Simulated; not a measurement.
# Which band structure is which?

PdS₂ and PdTe₂ in single layers of one structure, both calculated with the PBEsol functional. They differ in one element alone, S and Te, which stand in one column of the periodic table. Each panel has its zero at its own valence-band top.

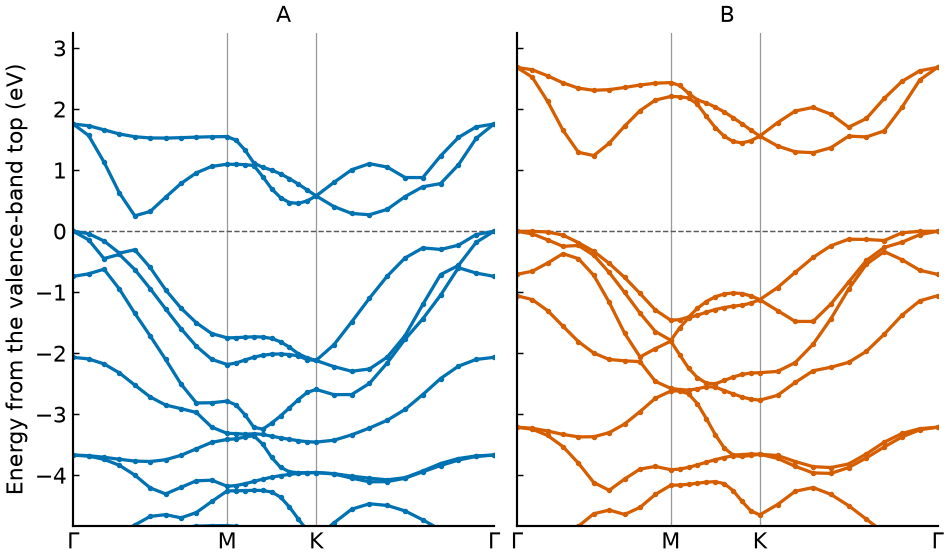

**Which panel shows which compound? The gap falls down the column in these runs.**

A is PdTe₂ and B is PdS₂.

```
compound  a (Å)  gap on the path (eV)      kind  valence top                               conduction bottom
    PdS₂   3.47                  1.24  indirect            Γ  between Γ and M (about 50 % of the way from Γ)
   PdTe₂   3.97                  0.25  indirect            Γ  between Γ and M (about 40 % of the way from Γ)
```

Both gaps are indirect on this path. Spin–orbit coupling is left out, which matters most for the heaviest of them.

What the underlying runs cost (SCF and bands, PBEsol, 3 atoms, k-mesh 6×6×1, cutoff 420 eV), all on 4 threads of Arm Neoverse V1, shared host:

| formula | wall time |
| --- | --- |
| PdS2 | 2.9 s |
| Te2Pd | 3.7 s |
